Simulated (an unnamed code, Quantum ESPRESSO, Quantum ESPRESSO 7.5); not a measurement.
# The work function of Re(0001), 4 layers, one monolayer of Co on top sites, level by level

How much energy does it take to lift an electron out of Re(0001), 4 layers, one monolayer of Co on top sites, and how far do the settings matter?

Calculated with Quantum ESPRESSO 7.5; plane-wave DFT, PBE, GBRV ultrasoft pseudopotentials (geometry and cross-check by the unnamed code with PAW datasets; geometry under PBE).

### 1. The starting structure

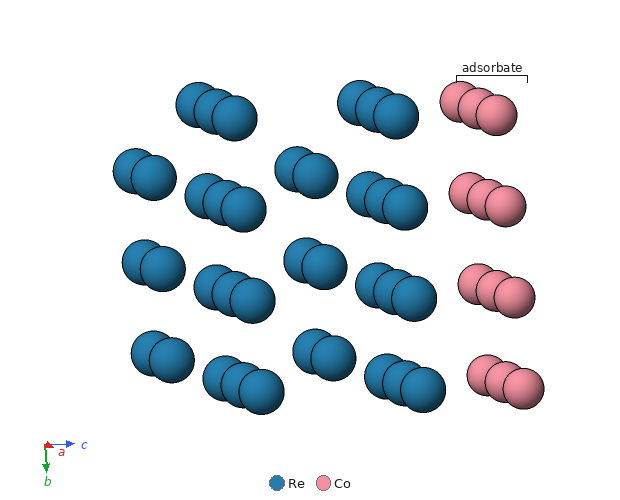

The cell as given, from the side, with the c axis across the page (rhenium blue, cobalt pink). 2×3×1 cells are drawn. Some periodic images of atoms are drawn too.

The cell holds 5 atoms: 4 Re and 1 Co. Its edges and angles: a = 2.760 Å, b = 2.760 Å, c = 25.686 Å, α = 90.0°, β = 90.0°, γ = 60.0°. It derives from Re. Vacuum lies along c.

This run has no spin polarisation, although Co can carry a moment. A spin-polarised state was not tried and may lie lower.

### 2. Relaxation with the unnamed code

The geometry comes first, from a plane-wave PAW code, so that the later runs on this slab share one structure.

File input.yaml:

```yaml
crystal:
  lattice:
    - [2.76, 0.0, 0.0]
    - [1.38, 2.3902301144, 0.0]
    - [0.0, 0.0, 25.6861]
  atoms:
    - { symbol: Re, position: [0.6666666667, 0.6666666667, 0.3231319663] }
    - { symbol: Re, position: [0.0, 0.0, 0.409898739] }
    - { symbol: Re, position: [0.6666666667, 0.6666666667, 0.4966655117] }
    - { symbol: Re, position: [0.0, 0.0, 0.5834322844] }
    - { symbol: Co, position: [0.0, 0.0, 0.6912727117] }
kpoints:
  mp_grid: { grid: [12, 12, 1] }
hamiltonian:
  xc: pbe
scf:
  occupations: { method: fermi_dirac, width: 0.1 }
  convergence: { dr2_threshold: 1.0e-08 }
efield:
  axis: 3
  dipole_correction: true
  ramp_position: 0.97
  ramp_width: 0.04
relax:
  f_tol: 0.01
  constraints: [{ sites: [0, 1] }]
output:
  write_potential: true
  write_density: true
  volumetric_format: npy
```

Command:

```sh
$ dft run input.yaml --threads 4 --pin off --max-ram 8192MiB --backend cpu --events-out ev --progress --plain --runs-dir out
```

Numbers of over 12 decimals in the logs are rounded to 6 here.

The program printed:

```text
Engine: dft, x86_64-unknown-linux-gnu
Pseudopotentials: kind: paw
Pseudopotential: Re, paw, valence charge 15, recommended cutoff 420 eV (normal), Re.paw
Pseudopotential: Co, paw, valence charge 17, recommended cutoff 420 eV (normal), Co.paw
Functional definition: PBE
  parameter kappa = 0.804
  parameter beta = 0.066725
  exchange = pbe_x(kappa = kappa, mu = beta*pi^2/3)
  correlation = pbe_c(beta = beta)
Crystal: 5 atoms, lattice volume = 169.452 Å³
Basis set: ecut = 420 eV, 3319 PW (Γ), exchange–correlation on 40×40×360 points (8 copies of the dense FFT grid, shifted against one another)
Bands: 47, of which v1, the nominal top of the filled ones, is band 39 counted from 1 (38 counted from 0)
Symmetry: 6 space group operations
Space group: P3m1 (ITA 156), of the structure as read, at distance tolerance 5.5e-5 Å
k-points: 19 of 144 (time reversal used)
Non-local potential: Re, projectors of the file, l = 0: 3, l = 1: 2, l = 2: 2, l = 3: 1
Non-local potential: Co, projectors of the file, l = 0: 3, l = 1: 2, l = 2: 3, l = 3: 1
PAW form: soft (Blöchl's): semilocal exchange-correlation on the pseudo side does not see the compensation charge
PAW one-centre angular grid: Re, 590 points (default); XC on 64 Gauss nodes
PAW one-centre angular grid: Co, 590 points (default); XC on 64 Gauss nodes
Initial density: superposition of atomic densities (neutral atoms: chi_scale 0, normalization atom), corrected by the library's trained network
Initial wavefunctions: pseudopotential atomic-orbital guess
Functional: x = pbe(κ = 0.804, μ = 0.219515), c = pbe(β = 0.066725)
SCF iter   1: F=—  HF=-48594.800555 eV  |F-HF|=—  |Δ(HF+E_count)|=         —  Δρ=3.50e-2  dr2=1.05e1  ethr=1.77e-3  p=0.025 e·Å  D=2.63e-2 V/Å  ΔV_dip=-0.67 eV  dr2_dipole=5.80e0  V_vac-E_F(+/−)=4.56/5.23 eV  ⟨swp⟩=7.8  Hψ=3974  notcnv=0
efield: sawtooth ramp at fractional position 0.9700 (set: `efield.ramp_position`, or a place that a band, a saddle search or an elastic batch's reference lends), width 0.0400; the density the first Hamiltonian is built on has a dipole p = 0.025 e·Å; the dipole correction subtracts the counter field D = 2.63e-2 V/Å, which shifts the + side's vacuum level by -0.67 eV against the − side's; the planar-averaged density in the ramp window peaks in size at 1.1e-5 e/Å³
preconditioner: auto → LDOS  [metal: Δε(μ)=0.009 eV  Ē_g=4.625 eV  σ=0.100 eV  W_gap=0.02  n_scr=18 (ndim 8)  ℏωp=17.4 eV  f_vac=0.495  D(μ)=8.09/eV (n_scr^D=90)  β→1.0]
SCF iter   2: F=—  HF=-48594.698067 eV  |F-HF|=—  |Δ(HF+E_count)|=   1.02e-1  Δρ=1.50e-2  dr2=4.15e-1  ethr=1.77e-3  p=-0.006 e·Å  D=-6.05e-3 V/Å  ΔV_dip=0.16 eV  dr2_dipole=1.24e-1  V_vac-E_F(+/−)=5.15/4.99 eV  ⟨swp⟩=2.0  Hψ=1128  notcnv=0  defer=2
SCF iter   3: F=—  HF=-48594.711037 eV  |F-HF|=—  |Δ(HF+E_count)|=   1.30e-2  Δρ=5.11e-3  dr2=3.18e-2  ethr=5.39e-4  p=0.001 e·Å  D=1.50e-3 V/Å  ΔV_dip=-0.04 eV  dr2_dipole=9.00e-3  V_vac-E_F(+/−)=5.00/5.04 eV  ⟨swp⟩=1.9  Hψ=1089  notcnv=0  defer=3
SCF iter   4: F=—  HF=-48594.722857 eV  |F-HF|=—  |Δ(HF+E_count)|=   1.18e-2  Δρ=1.09e-3  dr2=1.22e-3  ethr=4.13e-5  p=0.002 e·Å  D=1.94e-3 V/Å  ΔV_dip=-0.05 eV  dr2_dipole=7.32e-4  V_vac-E_F(+/−)=4.99/5.04 eV  ⟨swp⟩=2.0  Hψ=1169  notcnv=0  defer=3
SCF iter   5: F=—  HF=-48594.727183 eV  |F-HF|=—  |Δ(HF+E_count)|=   4.33e-3  Δρ=5.22e-4  dr2=9.77e-4  ethr=1.58e-6  p=0.001 e·Å  D=9.68e-4 V/Å  ΔV_dip=-0.02 eV  dr2_dipole=4.24e-4  V_vac-E_F(+/−)=5.01/5.03 eV  ⟨swp⟩=2.2  Hψ=1386  notcnv=0  defer=3
SCF iter   6: F=—  HF=-48594.727862 eV  |F-HF|=—  |Δ(HF+E_count)|=   6.79e-4  Δρ=3.29e-4  dr2=7.76e-4  ethr=1.27e-6  p=0.001 e·Å  D=1.04e-3 V/Å  ΔV_dip=-0.03 eV  dr2_dipole=3.71e-4  V_vac-E_F(+/−)=5.00/5.03 eV  ⟨swp⟩=1.4  Hψ=912  notcnv=0  defer=3
SCF iter   7: F=—  HF=-48594.727909 eV  |F-HF|=—  |Δ(HF+E_count)|=   4.78e-5  Δρ=2.89e-4  dr2=4.95e-4  ethr=1.01e-6  p=0.001 e·Å  D=9.86e-4 V/Å  ΔV_dip=-0.03 eV  dr2_dipole=2.20e-4  V_vac-E_F(+/−)=5.00/5.03 eV  ⟨swp⟩=1.1  Hψ=889  notcnv=0  defer=3
SCF iter   8: F=—  HF=-48594.727911 eV  |F-HF|=—  |Δ(HF+E_count)|=   1.86e-6  Δρ=1.32e-4  dr2=4.83e-5  ethr=6.43e-7  p=0.001 e·Å  D=9.59e-4 V/Å  ΔV_dip=-0.02 eV  dr2_dipole=1.54e-5  V_vac-E_F(+/−)=5.00/5.03 eV  ⟨swp⟩=1.3  Hψ=941  notcnv=0  defer=3
SCF iter   9: F=—  HF=-48594.727949 eV  |F-HF|=—  |Δ(HF+E_count)|=   3.77e-5  Δρ=8.58e-6  dr2=1.56e-7  ethr=6.27e-8  p=0.001 e·Å  D=9.16e-4 V/Å  ΔV_dip=-0.02 eV  dr2_dipole=4.81e-8  V_vac-E_F(+/−)=5.00/5.03 eV  ⟨swp⟩=1.9  Hψ=1159  notcnv=0  defer=3
SCF iter  10: F=—  HF=-48594.727947 eV  |F-HF|=—  |Δ(HF+E_count)|=   1.95e-6  Δρ=4.07e-6  dr2=3.56e-8  ethr=2.02e-10  p=0.001 e·Å  D=9.28e-4 V/Å  ΔV_dip=-0.02 eV  dr2_dipole=6.06e-9  V_vac-E_F(+/−)=5.00/5.03 eV  ⟨swp⟩=2.8  Hψ=1591  notcnv=0  defer=2
SCF iter  11: F=—  HF=-48594.727947 eV  |F-HF|=—  |Δ(HF+E_count)|=   2.71e-7  Δρ=3.65e-6  dr2=7.75e-8  ethr=1.30e-11  p=0.001 e·Å  D=9.32e-4 V/Å  ΔV_dip=-0.02 eV  dr2_dipole=2.95e-8  V_vac-E_F(+/−)=5.00/5.03 eV  ⟨swp⟩=10.2  Hψ=6159  notcnv=0  recentre
SCF iter  12: F=-48594.727947 eV  HF=-48594.727947 eV  |F-HF|=2.79e-9  |Δ(HF+E_count)|=   2.18e-8  Δρ=9.38e-7  dr2=3.62e-9  ethr=1.30e-11  p=0.001 e·Å  D=9.31e-4 V/Å  ΔV_dip=-0.02 eV  dr2_dipole=1.33e-9  V_vac-E_F(+/−)=5.00/5.03 eV  ⟨swp⟩=7.6  Hψ=5395  notcnv=0
SCF 1 converged in 12 iterations: F = -48594.727947 eV  dr2 = 3.62e-9
  greatest PAW one-centre occupation: 1.001 electrons in one spin orbital (limit 2), on the Co atom at site 4 (counted from 0), in its partial waves of l = 1
relax step   1: F+E_penalty+E_count = -48594.72794740 eV  Δ(F+E_penalty+E_count) = +0.000e0 eV  max|allowed force component| = 1.477e0 eV/Å  Δτ_max = 0.0000 Å  (12 SCF iters, accepted)
Initial density: handed on by an earlier stage of this run
Initial wavefunctions: those handed on with the density
iter 1 solved again at ethr=2.00e-3 eV; its pass at ethr=3.10e-3 eV (dr2=1.54e0 eV) is discarded
SCF iter   1: F=—  HF=-48595.306309 eV  |F-HF|=—  |Δ(HF+E_count)|=         —  Δρ=1.75e-2  dr2=1.57e0  ethr=2.00e-3  p=0.001 e·Å  D=9.27e-4 V/Å  ΔV_dip=-0.02 eV  dr2_dipole=7.11e-3  V_vac-E_F(+/−)=4.99/5.01 eV  ⟨swp⟩=1.1  Hψ=3657  notcnv=0
[...]
SCF iter  13: F=-48595.368611 eV  HF=-48595.368611 eV  |F-HF|=5.26e-9  |Δ(HF+E_count)|=   2.46e-9  Δρ=1.01e-6  dr2=6.16e-9  ethr=1.30e-11  p=0.024 e·Å  D=2.61e-2 V/Å  ΔV_dip=-0.67 eV  dr2_dipole=2.15e-9  V_vac-E_F(+/−)=4.42/5.09 eV  ⟨swp⟩=8.4  Hψ=6252  notcnv=0
SCF 3 converged in 13 iterations: F = -48595.368611 eV  dr2 = 6.16e-9
relax step   3: F+E_penalty+E_count = -48595.36861107 eV  Δ(F+E_penalty+E_count) = -1.945e-1 eV  max|allowed force component| = 5.498e-1 eV/Å  Δτ_max = 0.1952 Å  (13 SCF iters, accepted)
[...]
relax step   4: F+E_penalty+E_count = -48595.40719509 eV  Δ(F+E_penalty+E_count) = -3.858e-2 eV  max|allowed force component| = 2.922e-1 eV/Å  Δτ_max = 0.1325 Å  (11 SCF iters, accepted)
[...]
relax step   5: F+E_penalty+E_count = -48595.41060032 eV  Δ(F+E_penalty+E_count) = -3.405e-3 eV  max|allowed force component| = 3.929e-2 eV/Å  Δτ_max = 0.0248 Å  (10 SCF iters, accepted)
SCF iter   1: F=—  HF=-48595.410802 eV  |F-HF|=—  |Δ(HF+E_count)|=         —  Δρ=8.56e-4  dr2=3.61e-3  ethr=3.94e-5  p=0.022 e·Å  D=2.32e-2 V/Å  ΔV_dip=-0.60 eV  dr2_dipole=5.56e-4  V_vac-E_F(+/−)=4.45/5.05 eV  ⟨swp⟩=1.7  Hψ=1274  notcnv=0  defer=1
efield: sawtooth ramp at fractional position 0.9700 (set: `efield.ramp_position`, or a place that a band, a saddle search or an elastic batch's reference lends), width 0.0400; the density the first Hamiltonian is built on has a dipole p = 0.022 e·Å; the dipole correction subtracts the counter field D = 2.32e-2 V/Å, which shifts the + side's vacuum level by -0.60 eV against the − side's; the planar-averaged density in the ramp window peaks in size at 9.8e-6 e/Å³
preconditioner: auto → LDOS  [metal: Δε(μ)=0.016 eV  Ē_g=4.852 eV  σ=0.100 eV  W_gap=0.04  n_scr=18 (ndim 8)  ℏωp=17.4 eV  f_vac=0.511  D(μ)=6.79/eV (n_scr^D=52)  β→1.0]
SCF iter   2: F=—  HF=-48595.410647 eV  |F-HF|=—  |Δ(HF+E_count)|=   1.56e-4  Δρ=2.37e-4  dr2=2.73e-4  ethr=4.68e-6  p=0.022 e·Å  D=2.31e-2 V/Å  ΔV_dip=-0.59 eV  dr2_dipole=7.10e-7  V_vac-E_F(+/−)=4.45/5.05 eV  ⟨swp⟩=1.2  Hψ=1048  notcnv=0  defer=1
SCF iter   3: F=—  HF=-48595.410699 eV  |F-HF|=—  |Δ(HF+E_count)|=   5.28e-5  Δρ=1.16e-4  dr2=6.90e-5  ethr=3.55e-7  p=0.022 e·Å  D=2.34e-2 V/Å  ΔV_dip=-0.60 eV  dr2_dipole=6.89e-6  V_vac-E_F(+/−)=4.45/5.05 eV  ⟨swp⟩=2.7  Hψ=1675  notcnv=0  defer=1
SCF iter   4: F=—  HF=-48595.410684 eV  |F-HF|=—  |Δ(HF+E_count)|=   1.51e-5  Δρ=5.18e-5  dr2=9.44e-6  ethr=8.97e-8  p=0.022 e·Å  D=2.33e-2 V/Å  ΔV_dip=-0.60 eV  dr2_dipole=8.53e-7  V_vac-E_F(+/−)=4.45/5.05 eV  ⟨swp⟩=2.3  Hψ=1248  notcnv=0  defer=1
SCF iter   5: F=—  HF=-48595.410688 eV  |F-HF|=—  |Δ(HF+E_count)|=   4.12e-6  Δρ=1.10e-5  dr2=6.67e-7  ethr=1.23e-8  p=0.022 e·Å  D=2.33e-2 V/Å  ΔV_dip=-0.60 eV  dr2_dipole=2.42e-8  V_vac-E_F(+/−)=4.45/5.05 eV  ⟨swp⟩=1.5  Hψ=991  notcnv=0  defer=1
SCF iter   6: F=—  HF=-48595.410690 eV  |F-HF|=—  |Δ(HF+E_count)|=   1.24e-6  Δρ=1.07e-5  dr2=4.07e-7  ethr=8.67e-10  p=0.022 e·Å  D=2.33e-2 V/Å  ΔV_dip=-0.60 eV  dr2_dipole=1.03e-7  V_vac-E_F(+/−)=4.45/5.05 eV  ⟨swp⟩=2.5  Hψ=1467  notcnv=0  defer=1
SCF iter   7: F=—  HF=-48595.410690 eV  |F-HF|=—  |Δ(HF+E_count)|=   1.43e-7  Δρ=4.40e-6  dr2=1.44e-7  ethr=5.28e-10  p=0.022 e·Å  D=2.33e-2 V/Å  ΔV_dip=-0.60 eV  dr2_dipole=5.94e-8  V_vac-E_F(+/−)=4.45/5.05 eV  ⟨swp⟩=1.2  Hψ=893  notcnv=0  defer=1
SCF iter   8: F=—  HF=-48595.410690 eV  |F-HF|=—  |Δ(HF+E_count)|=   4.29e-8  Δρ=5.60e-6  dr2=1.54e-7  ethr=1.87e-10  p=0.022 e·Å  D=2.33e-2 V/Å  ΔV_dip=-0.60 eV  dr2_dipole=5.84e-8  V_vac-E_F(+/−)=4.45/5.05 eV  ⟨swp⟩=1.6  Hψ=1032  notcnv=0  defer=1
SCF iter   9: F=—  HF=-48595.410690 eV  |F-HF|=—  |Δ(HF+E_count)|=   4.39e-9  Δρ=1.06e-6  dr2=1.25e-8  ethr=1.87e-10  p=0.022 e·Å  D=2.33e-2 V/Å  ΔV_dip=-0.60 eV  dr2_dipole=4.25e-9  V_vac-E_F(+/−)=4.45/5.05 eV  ⟨swp⟩=1.3  Hψ=928  notcnv=0  defer=1
SCF iter  10: F=-48595.410690 eV  HF=-48595.410690 eV  |F-HF|=4.87e-10  |Δ(HF+E_count)|=   1.18e-8  Δρ=5.46e-7  dr2=1.45e-9  ethr=1.30e-11  p=0.022 e·Å  D=2.33e-2 V/Å  ΔV_dip=-0.60 eV  dr2_dipole=3.88e-10  V_vac-E_F(+/−)=4.45/5.05 eV  ⟨swp⟩=9.3  Hψ=5750  notcnv=0
SCF 6 converged in 10 iterations: F = -48595.410690 eV  dr2 = 1.45e-9
relax step   6: F+E_penalty+E_count = -48595.41068975 eV  Δ(F+E_penalty+E_count) = -8.943e-5 eV  max|allowed force component| = 1.225e-3 eV/Å  Δτ_max = 0.0028 Å  (10 SCF iters, accepted)
NSCF: frozen V_eff on 19 k-points
the band table was solved once a step of the walk had ended and its energy, with any forces and stress, was formed, with the checks that follow a solve (3975 applications of the Hamiltonian). They found nothing against the state; the energy, forces and stress were not computed again (output.eigenvalues in the input reference)
WARN: The output density's exchange-correlation potential varies sharply where the density is thin. Do not read a vacuum level from v_tot or v_xc, or from such a field of the output density. On a cell that repeats whose density bears no net charge and no dipole along the vacuum's axis use v_es (v_loc + v_h of the components); under efield.dipole_correction with no amplitude use v_es + v_field, which holds any externa [...]
SCF converged after 10 iterations
Free energy (F): -48595.410690 eV
Harris-Foulkes:  -48595.410690 eV  (|F-HF|=4.87e-10)
Internal energy: -48595.195078 eV  (E = F + TS)
E sigma→0 (E₀):  -48595.302884 eV
Entropy (-TS):   -0.215612 eV (-43.122 meV/atom)
Fermi energy:    6.841413 eV
Dipole field:    D = 0.023316 V/Å  (p = 0.021835 e·Å, saw-weighted, corrected)
Work function:   Φ+ = 4.4485 eV   Φ− = 5.0474 eV
Levels:          The Fermi level and band energies are counted from a zero that moves with the ramp; work functions are not
--- Per-component energies (eV) ---
  E_band       = -1750.959651
  E_kinetic    = 2608.182936
  E_local      = -116771.758082  (includes V_loc(G=0)·N_el)
  E_nonlocal   = 655.811786
  E_hartree    = 57119.952085
  E_xc         = -1768.461873
  E_vxc        = -1412.844136  (∫ρ·V_xc dr)
  E_paw        = -36155.053542  (= ΣΔE_a)
  E_vpaw       = -1069.675035  (= ΣTr[D̂ρ^β])
  E_aug_tail   = -0.000196  (compensation charges beyond the density's cutoff)
  E_efield     = 0.000255  (sawtooth field / dipole correction)
  E_vefield    = -0.577980  (∫n·V_field dr)
  E_ewald      = 45716.131553
  E_smearing   = -0.215612  (= −TS)
  E_closure    = 0.000000  (closes the sum)
  Σ components = -48595.410690   (vs F -48595.410690, Δ=0.00e0)
--- Forces (eV/Å), atoms counted from 1 ---
  atom   1  Re     0.00000000    -0.00000000     0.83063716
  atom   2  Re    -0.00000000     0.00000000    -0.82990144
  atom   3  Re    -0.00000000    -0.00000000    -0.00111887
  atom   4  Re     0.00000000     0.00000000    -0.00085857
  atom   5  Co    -0.00000000    -0.00000000     0.00122479
  max |Σ_I F_I| component: 1.69e-5 eV/Å
--- Band table (eV; the first three rows and the last of 19) ---
  k-point 0: bands = [... 35 lower, 5.8525, 5.8879, 5.9720, 5.9720, 6.1489, 6.1489, 6.8794, 7.3830, ... 4 higher]
  k-point 1: bands = [... 35 lower, 5.8874, 5.9391, 5.9647, 6.0640, 6.0640, 6.2652, 6.5892, 7.4582, ... 4 higher]
  k-point 2: bands = [... 35 lower, 5.9086, 5.9290, 6.1056, 6.1467, 6.2910, 6.5088, 6.8421, 7.3361, ... 4 higher]
  k-point 18: bands = [... 35 lower, 5.6185, 6.3995, 6.7099, 6.7873, 7.4281, 8.9290, 9.0083, 9.0871, ... 4 higher]
--- Relaxed structure (6 steps of the walk, 6 accepted, 0 SCFs on fresh bases) ---
  F+E_penalty+E_count = -48595.41068975 eV   max|allowed force component| = 1.225e-3 eV/Å
  atoms:
    - { symbol: Re, position: [0.666667, 0.666667, 0.323132] }
    - { symbol: Re, position: [0, 0, 0.409899] }
    - { symbol: Re, position: [0.666667, 0.666667, 0.497588] }
    - { symbol: Re, position: [3.31570356299278e-18, 0, 0.586641] }
    - { symbol: Co, position: [-1.9122806818166368e-17, 0, 0.672765] }
```

Run time: 26 s. Hardware: 4 threads of Intel Xeon Platinum 8259CL at 2.50GHz (Skylake/Cascade Lake), shared host; peak memory 0.61 GiB.

Step by step:

```tsv
step	energy less that of the first step (eV)	largest force component (eV/Å)
1	0.0000	1.4774
2	-0.4461	1.3673
3	-0.6407	0.5498
4	-0.6792	0.2922
5	-0.6827	0.0393
6	-0.6827	0.0012
```

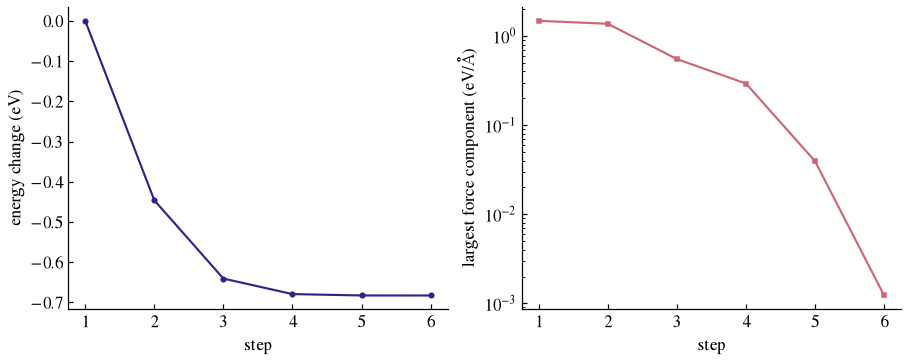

Energy and largest force along the relaxation.

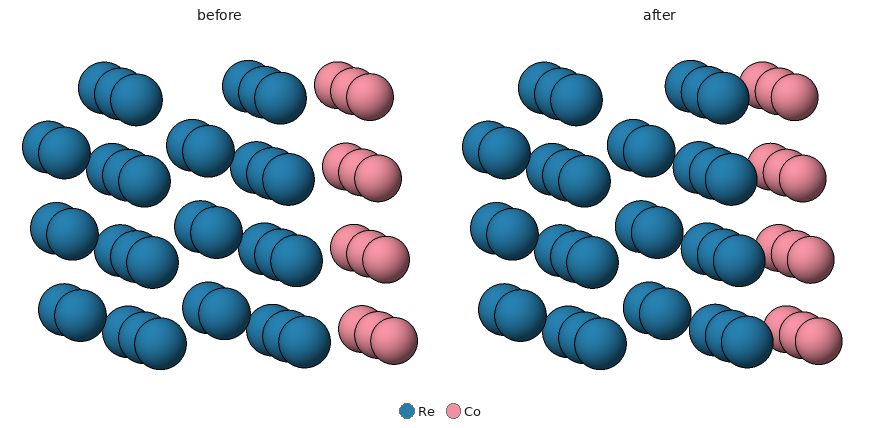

The structure before and after the relaxation, drawn at the same scale.

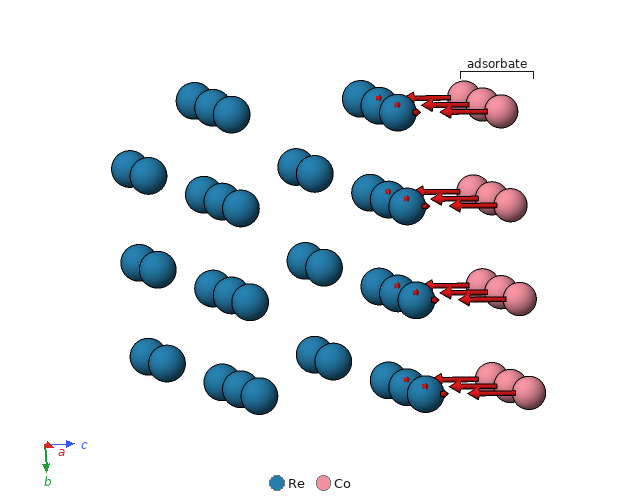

Displacements in the relaxation, exaggerated; the longest in the cell stands for 0.48 Å. 2×3×1 cells are drawn. Some periodic images of atoms are drawn too.

The atoms that moved most (Å):

```tsv
atom	dx	dy	dz	length
Co5	0.000	0.000	-0.475	0.475
Re4	0.000	0.000	0.082	0.082
Re3	0.000	0.000	0.024	0.024
```

The relaxation lowers the energy by 137 meV an atom. Held were the atoms numbered 1 and 2; the forces quoted are those on the free ones.

This step gave:

- free energy: -48595.4107 eV
- energy at zero smearing: -48595.3029 eV
- smearing term TS: 0.2156 eV
- Fermi energy: 6.841 eV
- symmetry operations: 6
- work function of the upper face: 4.449 eV
- work function of the lower face: 5.047 eV
- dipole along the normal: 0.02183 e·Å

(Part 1 of 9 ends here.)

[Logs are printed without paths, hosts, clocks, repeated set-up lines and the standing remarks that a program may print on its own settings, such as how far it seeks lower states.]

[Hosts, paths, dates, database ids (printed as entryN), source tags and the programs' standing remarks are cut or masked in the printed files.]

[Maps of the electrostatic potential energy from the unnamed code leave out the sawtooth potential of an applied field or a dipole correction, so their vacuum need not be flat; planar profiles and work functions include it.]
